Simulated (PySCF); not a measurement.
## Electronic structure of C$_{7}$H$_{11}$OPSi in real space

Input

```
{"job": {"kind": "nmr", "xc": "PBE0", "basis": "pcSseg-1"}, "charge": 0, "multiplicity": 1}
C      6.151690     0.566507     0.050600
C      4.996671     0.233341    -0.020912
C      3.691508    -0.138842    -0.095099
C      2.537862    -0.488048    -0.157659
C      1.142984    -0.854823    -0.226487
C      0.237249     0.376929    -0.209459
Si    -1.591490    -0.114667    -0.290293
P     -2.092199    -1.535406     1.386509
O     -2.373151     1.288121    -0.057713
C     -3.715114     1.460883     0.280327
H      7.157467     0.854903     0.110974
H      0.970147    -1.431409    -1.140648
H      0.902463    -1.497673     0.628282
H      0.435498     0.954075     0.695052
H      0.487220     1.019815    -1.052841
H     -1.940362    -0.678572    -1.608861
H     -1.473385    -2.637284     0.828627
H     -3.326245    -1.903655     0.876339
H     -3.851617     2.491936     0.605962
H     -4.355847     1.266031    -0.582829
H     -4.000268     0.784781     1.091569
```

Command:

```sh
OMP_NUM_THREADS=1 python probes_run.py task.json out
```

Geometry: GFN2-xTB.

The calculation used PySCF, PBE0/pcSseg-1, SCF density, gas phase, non-relativistic.

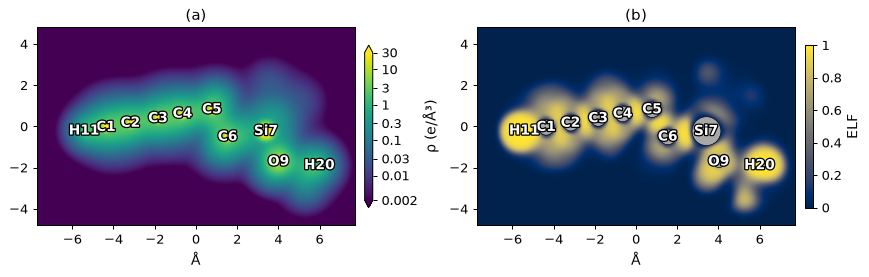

Figure 1. (a) total electron density; (b) ELF on the plane of atoms C4, C5 and C6. Grey discs cover the atomic cores in the ELF map.

**Describe what can be read from this map.**

Atoms in the plane: C, Si, O and H.
C–C (1.20 Å): ρ at the midpoint is about 2.7 e/Å³; the ELF peaks at about 0.85 between the atoms: a multiple bond.
Si–O (1.62 Å): ρ at the midpoint is about 1.2 e/Å³; the ELF peaks at about 0.85 between the atoms; a short, strongly polar bond.
C–Si (1.90 Å): ρ at the midpoint is about 0.95 e/Å³; the ELF peaks at about 0.95 between the atoms (a shared electron pair).
C–H (1.05 Å): ρ at the midpoint is about 2.1 e/Å³; the ELF climbs to about 1 towards the hydrogen, as it does in any bond to H: an ordinary covalent bond to hydrogen.
C–C (1.36 Å): the density is about 2.1 e/Å³ at the midpoint; the ELF peaks at about 0.95 between the atoms; localised, covalent bonding.
The ELF also peaks beside O9, away from the bonds: lone-pair regions.

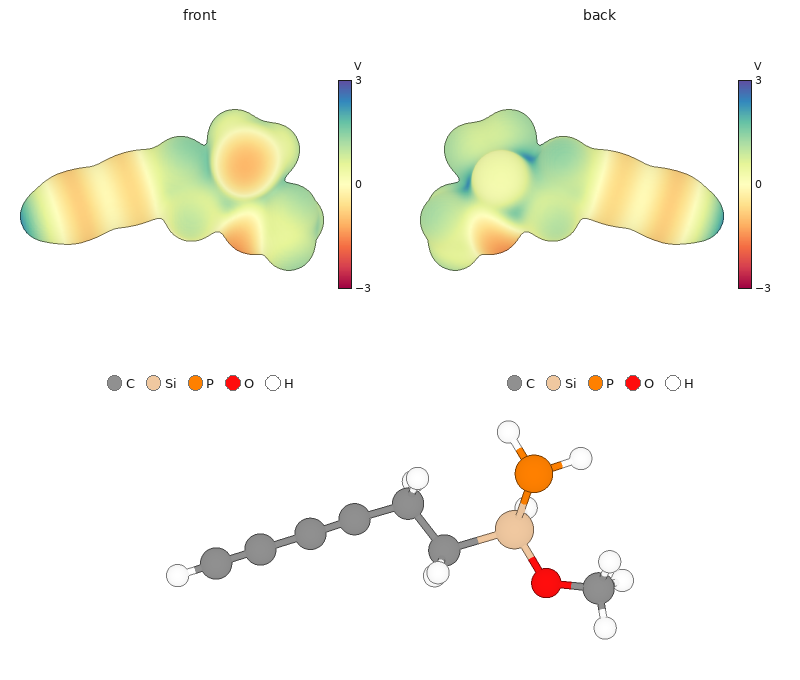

Figure 2. The molecular electrostatic potential painted on the density surface at 0.004 e/bohr³, seen from the front and from behind; red is negative and blue positive. The bare structure is drawn below in the same view.

**Describe the electrostatic potential map.**

The most negative region (about −1.3 V) lies over O9, the most positive (about +2.2 V) over Si7 and H11. O9 is a likely acceptor of a hydrogen bond.

**What dipole moment does the calculation give?**

Its dipole moment is 2.31 D.

Timing: the PBE0/pcSseg-1 NMR shielding run behind this (21 atoms in its input) took 3.1 min of wall time on one thread of Intel Xeon at 2.5 GHz, with a peak memory of 1.1 GiB. The host was shared with other jobs.
